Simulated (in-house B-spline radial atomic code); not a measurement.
Atomic zinc (Zn); electrons: [Ar] 3d10 4s2. All runs are non-relativistic, spin-polarised and spherical, computed with an in-house B-spline radial code. Hartree-Fock is the average over the configuration. Wanted, and plotted below: the eigenvalue (eV) of the 4s orbital by 5 methods.

The deepest is Hartree-Fock (−7.96) and the shallowest BLYP (−5.81), a spread of 2.15 eV. In order (eV): Hartree-Fock (−7.96), LDA (PW92) (−6.06), LDA (VWN5) (−6.06), PBE (−5.83), BLYP (−5.81). On the whole, exact exchange removes self-interaction and deepens occupied levels.

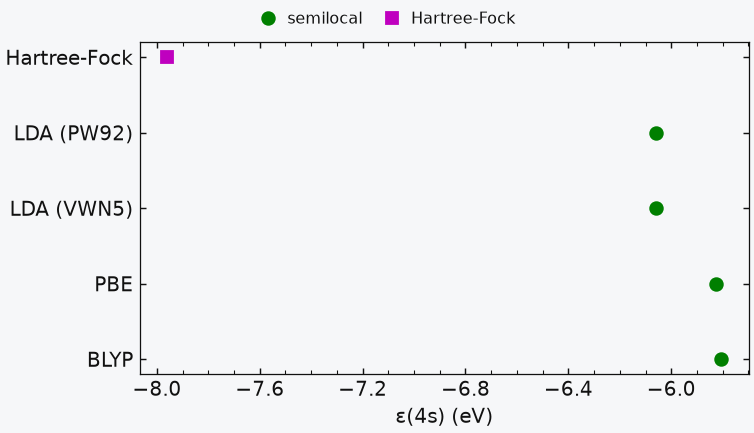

Cost: 5 timed runs behind this needed 0.17 to 0.42 s of wall time each (median 0.2 s), on one thread (processor not recorded).
